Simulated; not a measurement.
**F on Cu(100): change of the work function**

Aim: the work function of Cu(100) at several coverages of F (hollow site), and the dipole that each adsorbate carries.

Calculated with an electronic-structure code; plane-wave DFT, PBE, built-in PAW, in the first sound run; inputs show where later runs differ.

## (1) Set-up

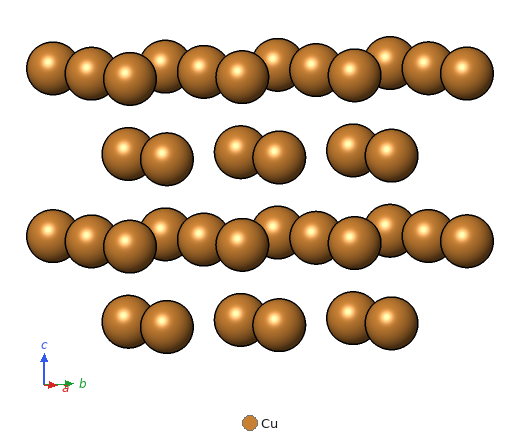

The starting structure, seen from the side, with the c axis up (copper orange). 2×3×1 cells are drawn. Some periodic images of atoms are drawn too.

The cell holds 4 atoms: 4 Cu. Its edges and angles: a = 2.553 Å, b = 2.553 Å, c = 23.415 Å, α = 90.0°, β = 90.0°, γ = 90.0°. Vacuum lies along c.

## (2) The clean slab

The bare slab comes first, as the zero from which every change is counted. The two lowest layers are held at bulk places and the upper ones relax. The dipole correction removes the false field that a one-sided slab makes across the periodic vacuum, so each face gets a flat vacuum level of its own.

Input file input.yaml:

```yaml
crystal:
  lattice:
    - [2.5526554801, 0.0, 0.0]
    - [0.0, 2.5526554801, 0.0]
    - [0.0, 0.0, 23.415]
  atoms:
    - { symbol: Cu, position: [0.5, 0.5, 0.3843689942] }
    - { symbol: Cu, position: [0.0, 0.0, 0.4614563314] }
    - { symbol: Cu, position: [0.5, 0.5, 0.5385436686] }
    - { symbol: Cu, position: [0.0, 0.0, 0.6156310058] }
kpoints:
  mp_grid: { grid: [12, 12, 1] }
hamiltonian:
  xc: pbe
scf:
  occupations: { method: fermi_dirac, width: 0.1 }
  convergence: { dr2_threshold: 1.0e-08 }
efield:
  axis: 3
  dipole_correction: true
  ramp_position: 0.97
  ramp_width: 0.06
relax:
  f_tol: 0.02
  max_steps: 60
  constraints: [{ sites: [0, 1] }]
output:
  write_potential: true
  write_density: true
  volumetric_format: npy
```

Run with:

```console
$ dft run input.yaml --threads 4 --pin off --max-ram 12288MiB --backend cpu --events-out ev --progress --plain --runs-dir out
```

Numbers of over 12 decimals in the logs are rounded to 6 here.

The log of the run:

```text
Engine: dft, x86_64-unknown-linux-gnu
Pseudopotentials: kind: paw
Pseudopotential: Cu, paw, valence charge 19, recommended cutoff 420 eV (normal), Cu.paw
Functional definition: PBE
  parameter kappa = 0.804
  parameter beta = 0.066725
  exchange = pbe_x(kappa = kappa, mu = beta*pi^2/3)
  correlation = pbe_c(beta = beta)
Crystal: 4 atoms, lattice volume = 152.573 Å³
Basis set: ecut = 420 eV, 3011 PW (Γ), exchange–correlation on 36×36×320 points (8 copies of the dense FFT grid, shifted against one another)
Bands: 46, of which v1, the nominal top of the filled ones, is band 38 counted from 1 (37 counted from 0)
Symmetry: 8 space group operations
k-points: 28 of 144
Non-local potential: Cu, projectors of the file, l = 0: 3, l = 1: 2, l = 2: 3, l = 3: 1
PAW form: soft (Blöchl's): semilocal exchange-correlation on the pseudo side does not see the compensation charge
PAW one-centre angular grid: Cu, 590 points (default); XC on 64 Gauss nodes
Initial density: superposition of atomic densities (neutral atoms: chi_scale 0, normalization atom), corrected by the library's trained network
Initial wavefunctions: pseudopotential atomic-orbital guess
Functional: x = pbe(κ = 0.804, μ = 0.219515), c = pbe(β = 0.066725)
SCF iter   1: F=—  HF=-26499.487320 eV  |F-HF|=—  |Δ(HF+E_count)|=         —  Δρ=1.44e-3  dr2=1.11e-2  ethr=1.77e-3  p=0.000 e·Å  D=5.79e-14 V/Å  ΔV_dip=-0.00 eV  dr2_dipole=9.35e-9  V_vac-E_F(+/−)=4.49/4.49 eV  ⟨swp⟩=8.7  Hψ=5648  notcnv=0  defer=4
efield: sawtooth ramp at fractional position 0.9700 (set: `efield.ramp_position`, or a place that a band, a saddle search or an elastic batch's reference lends), width 0.0600; the density the first Hamiltonian is built on has a dipole p = 0.000 e·Å; the dipole correction subtracts the counter field D = 5.79e-14 V/Å, which shifts the + side's vacuum level by -0.00 eV against the − side's; the planar-averaged density in the ramp window peaks in size at 3.2e-5 e/Å³
preconditioner: auto → LDOS  [metal: Δε(μ)=0.060 eV  Ē_g=8.062 eV  σ=0.100 eV  W_gap=0.15  n_scr=18 (ndim 8)  ℏωp=19.9 eV  f_vac=0.639  D(μ)=1.29/eV (n_scr^D=8)  β→1.0]
SCF iter   2: F=—  HF=-26499.492243 eV  |F-HF|=—  |Δ(HF+E_count)|=   4.92e-3  Δρ=1.83e-3  dr2=4.23e-3  ethr=1.46e-5  p=-0.000 e·Å  D=-6.14e-6 V/Å  ΔV_dip=0.00 eV  dr2_dipole=9.00e-8  V_vac-E_F(+/−)=4.58/4.58 eV  ⟨swp⟩=2.9  Hψ=2867  notcnv=0  defer=39
SCF iter   3: F=—  HF=-26499.491945 eV  |F-HF|=—  |Δ(HF+E_count)|=   2.98e-4  Δρ=1.46e-3  dr2=1.64e-3  ethr=5.57e-6  p=-0.000 e·Å  D=-3.99e-5 V/Å  ΔV_dip=0.00 eV  dr2_dipole=2.09e-7  V_vac-E_F(+/−)=4.57/4.57 eV  ⟨swp⟩=2.5  Hψ=2210  notcnv=0  defer=39
SCF iter   4: F=—  HF=-26499.491523 eV  |F-HF|=—  |Δ(HF+E_count)|=   4.22e-4  Δρ=1.91e-4  dr2=1.24e-4  ethr=2.16e-6  p=0.000 e·Å  D=2.29e-5 V/Å  ΔV_dip=-0.00 eV  dr2_dipole=3.74e-9  V_vac-E_F(+/−)=4.57/4.57 eV  ⟨swp⟩=2.0  Hψ=1832  notcnv=0  defer=39
SCF iter   5: F=—  HF=-26499.491528 eV  |F-HF|=—  |Δ(HF+E_count)|=   4.89e-6  Δρ=1.10e-4  dr2=2.44e-5  ethr=1.63e-7  p=-0.000 e·Å  D=-1.13e-5 V/Å  ΔV_dip=0.00 eV  dr2_dipole=1.49e-9  V_vac-E_F(+/−)=4.58/4.58 eV  ⟨swp⟩=2.1  Hψ=1761  notcnv=0  defer=39
SCF iter   6: F=—  HF=-26499.491522 eV  |F-HF|=—  |Δ(HF+E_count)|=   6.16e-6  Δρ=1.05e-4  dr2=1.04e-5  ethr=3.21e-8  p=0.000 e·Å  D=2.18e-5 V/Å  ΔV_dip=-0.00 eV  dr2_dipole=1.22e-8  V_vac-E_F(+/−)=4.58/4.58 eV  ⟨swp⟩=2.0  Hψ=1843  notcnv=0  defer=39
SCF iter   7: F=—  HF=-26499.491512 eV  |F-HF|=—  |Δ(HF+E_count)|=   1.00e-5  Δρ=2.78e-5  dr2=8.10e-7  ethr=1.37e-8  p=0.000 e·Å  D=4.92e-6 V/Å  ΔV_dip=-0.00 eV  dr2_dipole=2.22e-11  V_vac-E_F(+/−)=4.58/4.58 eV  ⟨swp⟩=2.1  Hψ=1730  notcnv=0  defer=39
SCF iter   8: F=—  HF=-26499.491526 eV  |F-HF|=—  |Δ(HF+E_count)|=   1.46e-5  Δρ=2.01e-5  dr2=4.10e-7  ethr=1.07e-9  p=0.000 e·Å  D=3.53e-6 V/Å  ΔV_dip=-0.00 eV  dr2_dipole=2.40e-9  V_vac-E_F(+/−)=4.58/4.58 eV  ⟨swp⟩=2.0  Hψ=1851  notcnv=0  defer=39
SCF iter   9: F=—  HF=-26499.491526 eV  |F-HF|=—  |Δ(HF+E_count)|=   1.27e-7  Δρ=8.58e-6  dr2=8.09e-8  ethr=5.39e-10  p=0.000 e·Å  D=5.29e-7 V/Å  ΔV_dip=-0.00 eV  dr2_dipole=3.77e-10  V_vac-E_F(+/−)=4.58/4.58 eV  ⟨swp⟩=2.0  Hψ=1812  notcnv=0  defer=39
SCF iter  10: F=-26499.491526 eV  HF=-26499.491526 eV  |F-HF|=5.54e-8  |Δ(HF+E_count)|=   3.79e-8  Δρ=1.15e-6  dr2=1.63e-9  ethr=1.32e-11  p=0.000 e·Å  D=2.43e-7 V/Å  ΔV_dip=-0.00 eV  dr2_dipole=8.16e-12  V_vac-E_F(+/−)=4.58/4.58 eV  ⟨swp⟩=8.1  Hψ=9207  notcnv=0
SCF 1 converged in 10 iterations: F = -26499.491526 eV  dr2 = 1.63e-9
  greatest PAW one-centre occupation: 1.000 electrons in one spin orbital (limit 2), on the Cu atom at site 3 (counted from 0), in its partial waves of l = 0
relax step   1: F+E_penalty+E_count = -26499.49152650 eV  Δ(F+E_penalty+E_count) = +0.000e0 eV  max|allowed force component| = 2.181e-1 eV/Å  Δτ_max = 0.0000 Å  (10 SCF iters, accepted)
Initial density: handed on by an earlier stage of this run
Initial wavefunctions: those handed on with the density
iter 1 solved again at ethr=4.94e-7 eV; its pass at ethr=3.10e-3 eV (dr2=3.76e-4 eV) is discarded
SCF iter   1: F=—  HF=-26499.493645 eV  |F-HF|=—  |Δ(HF+E_count)|=         —  Δρ=7.18e-4  dr2=3.81e-4  ethr=4.94e-7  p=0.000 e·Å  D=6.51e-7 V/Å  ΔV_dip=-0.00 eV  dr2_dipole=5.33e-7  V_vac-E_F(+/−)=4.58/4.58 eV  ⟨swp⟩=2.8  Hψ=4247  notcnv=0  defer=52
efield: sawtooth ramp at fractional position 0.9700 (set: `efield.ramp_position`, or a place that a band, a saddle search or an elastic batch's reference lends), width 0.0600; the density the first Hamiltonian is built on has a dipole p = 0.000 e·Å; the dipole correction subtracts the counter field D = 6.51e-7 V/Å, which shifts the + side's vacuum level by -0.00 eV against the − side's; the planar-averaged density in the ramp window peaks in size at 2.3e-5 e/Å³
preconditioner: auto → LDOS  [metal: Δε(μ)=0.090 eV  Ē_g=8.129 eV  σ=0.100 eV  W_gap=0.22  n_scr=18 (ndim 8)  ℏωp=19.9 eV  f_vac=0.638  D(μ)=1.28/eV (n_scr^D=8)  β→1.0]
SCF iter   2: F=—  HF=-26499.493463 eV  |F-HF|=—  |Δ(HF+E_count)|=   1.81e-4  Δρ=1.93e-4  dr2=8.92e-5  ethr=4.94e-7  p=0.000 e·Å  D=2.69e-4 V/Å  ΔV_dip=-0.01 eV  dr2_dipole=1.27e-5  V_vac-E_F(+/−)=4.58/4.58 eV  ⟨swp⟩=2.1  Hψ=2198  notcnv=0  defer=52
SCF iter   3: F=—  HF=-26499.493459 eV  |F-HF|=—  |Δ(HF+E_count)|=   4.11e-6  Δρ=1.84e-4  dr2=3.53e-5  ethr=1.17e-7  p=0.000 e·Å  D=1.03e-4 V/Å  ΔV_dip=-0.00 eV  dr2_dipole=5.88e-7  V_vac-E_F(+/−)=4.58/4.58 eV  ⟨swp⟩=2.0  Hψ=1859  notcnv=0  defer=52
SCF iter   4: F=—  HF=-26499.493454 eV  |F-HF|=—  |Δ(HF+E_count)|=   5.56e-6  Δρ=9.12e-5  dr2=8.65e-6  ethr=4.64e-8  p=0.000 e·Å  D=1.63e-4 V/Å  ΔV_dip=-0.00 eV  dr2_dipole=1.04e-7  V_vac-E_F(+/−)=4.58/4.58 eV  ⟨swp⟩=2.0  Hψ=1849  notcnv=0  defer=52
SCF iter   5: F=—  HF=-26499.493458 eV  |F-HF|=—  |Δ(HF+E_count)|=   4.49e-6  Δρ=2.20e-5  dr2=5.03e-7  ethr=1.14e-8  p=0.000 e·Å  D=1.56e-4 V/Å  ΔV_dip=-0.00 eV  dr2_dipole=1.16e-8  V_vac-E_F(+/−)=4.58/4.58 eV  ⟨swp⟩=2.0  Hψ=1786  notcnv=0  defer=52
SCF iter   6: F=—  HF=-26499.493458 eV  |F-HF|=—  |Δ(HF+E_count)|=   2.31e-7  Δρ=1.23e-5  dr2=1.50e-7  ethr=6.62e-10  p=0.000 e·Å  D=1.63e-4 V/Å  ΔV_dip=-0.00 eV  dr2_dipole=2.73e-9  V_vac-E_F(+/−)=4.58/4.58 eV  ⟨swp⟩=2.0  Hψ=1850  notcnv=0  defer=52
SCF iter   7: F=-26499.493458 eV  HF=-26499.493458 eV  |F-HF|=7.93e-9  |Δ(HF+E_count)|=   8.21e-8  Δρ=2.24e-6  dr2=5.35e-9  ethr=1.32e-11  p=0.000 e·Å  D=1.65e-4 V/Å  ΔV_dip=-0.00 eV  dr2_dipole=6.31e-12  V_vac-E_F(+/−)=4.58/4.58 eV  ⟨swp⟩=8.2  Hψ=9392  notcnv=0
SCF 2 converged in 7 iterations: F = -26499.493458 eV  dr2 = 5.35e-9
  greatest PAW one-centre occupation: 1.000 electrons in one spin orbital (limit 2), on the Cu atom at site 0 (counted from 0), in its partial waves of l = 0
relax step   2: F+E_penalty+E_count = -26499.49345845 eV  Δ(F+E_penalty+E_count) = -1.932e-3 eV  max|allowed force component| = 1.395e-1 eV/Å  Δτ_max = 0.0117 Å  (7 SCF iters, accepted)
SCF iter   1: F=—  HF=-26499.495289 eV  |F-HF|=—  |Δ(HF+E_count)|=         —  Δρ=1.19e-3  dr2=9.92e-4  ethr=1.36e-5  p=0.000 e·Å  D=1.65e-4 V/Å  ΔV_dip=-0.00 eV  dr2_dipole=3.15e-9  V_vac-E_F(+/−)=4.58/4.58 eV  ⟨swp⟩=3.2  Hψ=3121  notcnv=0  defer=52
efield: sawtooth ramp at fractional position 0.9700 (set: `efield.ramp_position`, or a place that a band, a saddle search or an elastic batch's reference lends), width 0.0600; the density the first Hamiltonian is built on has a dipole p = 0.000 e·Å; the dipole correction subtracts the counter field D = 1.65e-4 V/Å, which shifts the + side's vacuum level by -0.00 eV against the − side's; the planar-averaged density in the ramp window peaks in size at 2.2e-5 e/Å³
preconditioner: auto → LDOS  [metal: Δε(μ)=0.088 eV  Ē_g=8.129 eV  σ=0.100 eV  W_gap=0.21  n_scr=18 (ndim 8)  ℏωp=19.9 eV  f_vac=0.638  D(μ)=1.29/eV (n_scr^D=8)  β→1.0]
SCF iter   2: F=—  HF=-26499.494821 eV  |F-HF|=—  |Δ(HF+E_count)|=   4.68e-4  Δρ=3.85e-4  dr2=2.55e-4  ethr=1.31e-6  p=0.000 e·Å  D=5.86e-4 V/Å  ΔV_dip=-0.01 eV  dr2_dipole=3.47e-5  V_vac-E_F(+/−)=4.57/4.58 eV  ⟨swp⟩=2.0  Hψ=2546  notcnv=0  defer=52
SCF iter   3: F=—  HF=-26499.494792 eV  |F-HF|=—  |Δ(HF+E_count)|=   2.89e-5  Δρ=4.05e-4  dr2=1.71e-4  ethr=3.36e-7  p=0.000 e·Å  D=4.58e-4 V/Å  ΔV_dip=-0.01 eV  dr2_dipole=3.20e-6  V_vac-E_F(+/−)=4.57/4.58 eV  ⟨swp⟩=2.2  Hψ=2080  notcnv=0  defer=52
SCF iter   4: F=—  HF=-26499.494770 eV  |F-HF|=—  |Δ(HF+E_count)|=   2.21e-5  Δρ=6.85e-5  dr2=6.36e-6  ethr=2.25e-7  p=0.000 e·Å  D=4.56e-4 V/Å  ΔV_dip=-0.01 eV  dr2_dipole=2.49e-7  V_vac-E_F(+/−)=4.57/4.58 eV  ⟨swp⟩=2.0  Hψ=1803  notcnv=0  defer=52
SCF iter   5: F=—  HF=-26499.494796 eV  |F-HF|=—  |Δ(HF+E_count)|=   2.60e-5  Δρ=2.59e-5  dr2=9.68e-7  ethr=8.37e-9  p=0.000 e·Å  D=4.76e-4 V/Å  ΔV_dip=-0.01 eV  dr2_dipole=9.10e-8  V_vac-E_F(+/−)=4.57/4.58 eV  ⟨swp⟩=2.9  Hψ=1992  notcnv=0  defer=52
SCF iter   6: F=—  HF=-26499.494796 eV  |F-HF|=—  |Δ(HF+E_count)|=   1.95e-7  Δρ=7.49e-6  dr2=6.43e-8  ethr=1.27e-9  p=0.000 e·Å  D=4.75e-4 V/Å  ΔV_dip=-0.01 eV  dr2_dipole=4.68e-9  V_vac-E_F(+/−)=4.57/4.58 eV  ⟨swp⟩=2.0  Hψ=1717  notcnv=0  defer=52
SCF iter   7: F=—  HF=-26499.494796 eV  |F-HF|=—  |Δ(HF+E_count)|=   2.24e-7  Δρ=3.81e-6  dr2=1.47e-8  ethr=1.32e-11  p=0.000 e·Å  D=4.89e-4 V/Å  ΔV_dip=-0.01 eV  dr2_dipole=1.13e-10  V_vac-E_F(+/−)=4.57/4.58 eV  ⟨swp⟩=9.8  Hψ=8995  notcnv=0
SCF iter   8: F=—  HF=-26499.494796 eV  |F-HF|=—  |Δ(HF+E_count)|=   7.59e-8  Δρ=3.61e-6  dr2=1.52e-8  ethr=1.32e-11  p=0.000 e·Å  D=4.94e-4 V/Å  ΔV_dip=-0.01 eV  dr2_dipole=3.72e-10  V_vac-E_F(+/−)=4.57/4.58 eV  ⟨swp⟩=9.1  Hψ=8386  notcnv=0
SCF iter   9: F=-26499.494796 eV  HF=-26499.494796 eV  |F-HF|=1.20e-9  |Δ(HF+E_count)|=   1.28e-8  Δρ=1.23e-6  dr2=2.58e-9  ethr=1.32e-11  p=0.000 e·Å  D=4.96e-4 V/Å  ΔV_dip=-0.01 eV  dr2_dipole=1.01e-10  V_vac-E_F(+/−)=4.57/4.58 eV  ⟨swp⟩=6.8  Hψ=8432  notcnv=0
SCF 3 converged in 9 iterations: F = -26499.494796 eV  dr2 = 2.58e-9
relax step   3: F+E_penalty+E_count = -26499.49479638 eV  Δ(F+E_penalty+E_count) = -1.338e-3 eV  max|allowed force component| = 2.096e-3 eV/Å  Δτ_max = 0.0196 Å  (9 SCF iters, accepted)
NSCF: frozen V_eff on 28 k-points
the band table was solved once a step of the walk had ended and its energy, with any forces and stress, was formed, with the checks that follow a solve (6803 applications of the Hamiltonian). They found nothing against the state; the energy, forces and stress were not computed again (output.eigenvalues in the input reference)
WARN: The output density's exchange-correlation potential varies sharply where the density is thin. Do not read a vacuum level from v_tot or v_xc, or from such a field of the output density. On a cell that repeats whose density bears no net charge and no dipole along the vacuum's axis use v_es (v_loc + v_h of the components); under efield.dipole_correction with no amplitude use v_es + v_field, which holds any externa [...]
SCF converged after 9 iterations
Free energy (F): -26499.494796 eV
Harris-Foulkes:  -26499.494796 eV  (|F-HF|=1.20e-9)
Internal energy: -26499.450325 eV  (E = F + TS)
E sigma→0 (E₀):  -26499.472561 eV
Entropy (-TS):   -0.044472 eV (-11.118 meV/atom)
Fermi energy:    2.077824 eV
Dipole field:    D = 0.000480 V/Å  (p = 0.000405 e·Å, saw-weighted, corrected)
Work function:   Φ+ = 4.5707 eV   Φ− = 4.5819 eV
Levels:          The Fermi level and band energies are counted from a zero that moves with the ramp; work functions are not
--- Per-component energies (eV) ---
  E_band       = -2536.166482
  E_kinetic    = 1198.309529
  E_local      = -168854.319009  (includes V_loc(G=0)·N_el)
  E_nonlocal   = 1567.140430
  E_hartree    = 82915.851882
  E_xc         = -355.051920
  E_vxc        = -457.887175  (∫ρ·V_xc dr)
  E_paw        = -6658.907342  (= ΣΔE_a)
  E_vpaw       = -1821.114879  (= ΣTr[D̂ρ^β])
  E_aug_tail   = 0.001125  (compensation charges beyond the density's cutoff)
  E_efield     = 0.000000  (sawtooth field / dipole correction)
  E_vefield    = -0.000313  (∫n·V_field dr)
  E_ewald      = 63687.524979
  E_smearing   = -0.044472  (= −TS)
  E_closure    = -0.000000  (closes the sum)
  Σ components = -26499.494796   (vs F -26499.494796, Δ=0.00e0)
--- Forces (eV/Å), atoms counted from 1 ---
  atom   1  Cu     0.00000000     0.00000000     0.10441412
  atom   2  Cu    -0.00000000     0.00000000    -0.10661308
  atom   3  Cu     0.00000000     0.00000000     0.00010998
  atom   4  Cu    -0.00000000     0.00000000     0.00209610
  max |Σ_I F_I| component: 7.12e-6 eV/Å
--- Band table (eV; the first three rows and the last of 28) ---
  k-point 0: bands = [... 34 lower, 0.3997, 0.6183, 0.6474, 0.6474, 0.6479, 1.6164, 3.1949, 6.4525, ... 4 higher]
  k-point 1: bands = [... 34 lower, 0.4671, 0.5052, 0.5494, 0.6055, 0.6780, 1.9009, 3.5303, 6.6065, ... 4 higher]
  k-point 2: bands = [... 34 lower, 0.4625, 0.4862, 0.5546, 0.6159, 0.6727, 2.5350, 4.3478, 7.0666, ... 4 higher]
  k-point 27: bands = [... 34 lower, 1.0039, 1.0231, 4.5597, 4.5597, 6.7457, 6.7457, 9.5125, 9.5174, ... 4 higher]
--- Relaxed structure (3 steps of the walk, 3 accepted, 0 SCFs on fresh bases) ---
  F+E_penalty+E_count = -26499.49479638 eV   max|allowed force component| = 2.096e-3 eV/Å
  atoms:
    - { symbol: Cu, position: [0.5, 0.5, 0.384369] }
    - { symbol: Cu, position: [0.0, 0.0, 0.461456] }
    - { symbol: Cu, position: [0.5, 0.5, 0.539882] }
    - { symbol: Cu, position: [0, 0.0, 0.615758] }
```

Run time: 14 s. Hardware: 4 threads of Intel Xeon Platinum 8124M at 3.00GHz (Skylake/Cascade Lake), shared host; peak memory 0.56 GiB; 53 s of CPU time.

Step by step:

| step | energy less that of the first step (eV) | largest force component (eV/Å) |
| --- | --- | --- |
| 1 | 0.0000 | 0.2181 |
| 2 | -0.0019 | 0.1395 |
| 3 | -0.0033 | 0.0021 |

The run keeps the 8 symmetry operations that it works with, so distortions that break them were not tested.

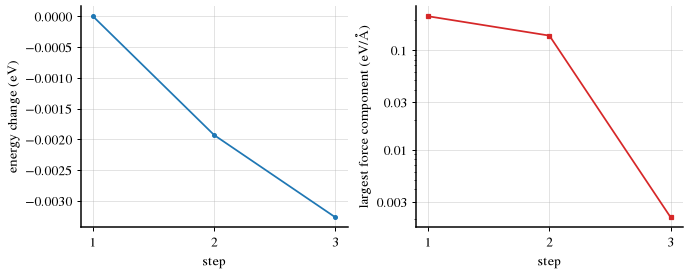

Energy and largest force along the relaxation.

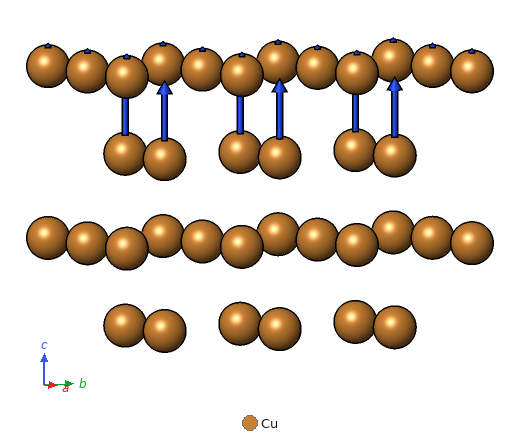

Displacements in the relaxation, exaggerated; the longest in the cell stands for 0.03 Å. 2×3×1 cells are drawn. Some periodic images of atoms are drawn too.

The atoms that moved most (Å):

| atom | dx | dy | dz | length |
| --- | --- | --- | --- | --- |
| Cu3 | 0.000 | 0.000 | 0.031 | 0.031 |

Final coordinates:

```xyz
4
Lattice="2.5527 0.0000 0.0000 0.0000 2.5527 0.0000 0.0000 0.0000 23.4150" Properties=species:S:1:pos:R:3
Cu    1.2763    1.2763    9.0000
Cu    0.0000    0.0000   10.8050
Cu    1.2763    1.2763   12.6413
Cu    0.0000    0.0000   14.4180
```

Numbers from this step:

```yaml
energy_at_zero_smearing: -26499.4726 eV
work_function_upper_face: 4.571 eV
dipole_along_the_normal: 4.05e-4 e·Å
```

Running mean over 1.805 Å of the planar mean; the ramp of the sawtooth is left out. Electron's electrostatic potential energy less the Fermi level against z:

| z (Å) | electron's electrostatic potential energy less the Fermi level (eV) |
| --- | --- |
| 3 | 4.58 |
| 4 | 4.58 |
| 5 | 4.58 |
| 6 | 4.54 |
| 7 | 4.10 |
| 8 | -1.44 |
| 9 | -8.30 |
| 10 | -8.72 |
| 11 | -8.72 |
| 12 | -8.55 |
| 13 | -8.94 |
| 14 | -8.80 |
| 15 | -5.53 |
| 16 | 3.08 |
| 17 | 4.46 |
| 18 | 4.56 |
| 19 | 4.57 |
| 20 | 4.57 |

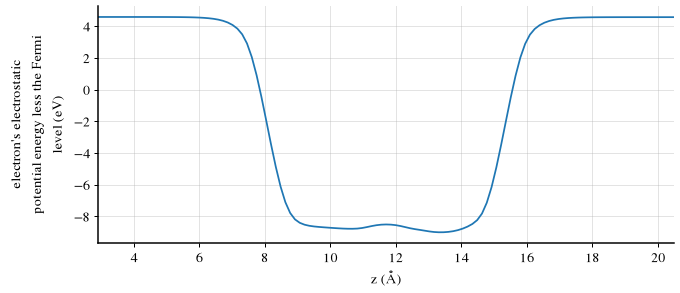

Electron's electrostatic potential energy less the Fermi level, plotted against z.

The relaxation took 3 steps and lowered the energy by 0.0033 eV; the largest force on the free atoms ends at 0.0021 eV/Å.

The work function of the upper face is 4.57 eV.

(Continued in part 2 of 5.)

[Logs are printed without paths, hosts, clocks, repeated set-up lines and the standing remarks that a program may print on its own settings, such as how far it seeks lower states.]

[Hosts, paths, dates, database ids (printed as entryN), source tags and the programs' standing remarks are cut or masked in the printed files.]

[Maps of the electrostatic potential energy from the program leave out the sawtooth potential of an applied field or a dipole correction, so their vacuum need not be flat; planar profiles and work functions include it.]
